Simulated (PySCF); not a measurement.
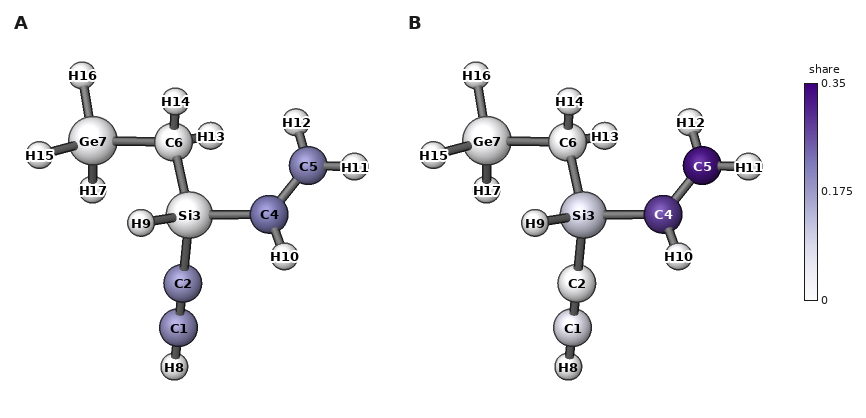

Each panel colours the atoms by their Löwdin share in one orbital (up to four of the largest shares; other atoms are shown as zero). The computed structure is the end point of a PBE0-D3(BJ)/def2-SVP optimisation. No frequency run is at hand to confirm it as a minimum. Level of theory: B3LYP/def2-SVPD (PySCF 2.14.0).

### The panels show the HOMO, LUMO, in some order. Which is which?

A: HOMO, −7.71 eV; C4 0.22, C5 0.20, C1 0.19, C2 0.19
B: LUMO, −0.83 eV; C5 0.33, C4 0.28, Si3 0.09, C1 0.06

Time and hardware: the TDDFT B3LYP/def2-SVPD run behind this (17 atoms in its input) needed 7.4 min of wall time on one thread of Arm Neoverse V1, with a peak memory of 1.2 GiB. The host was shared with other jobs.
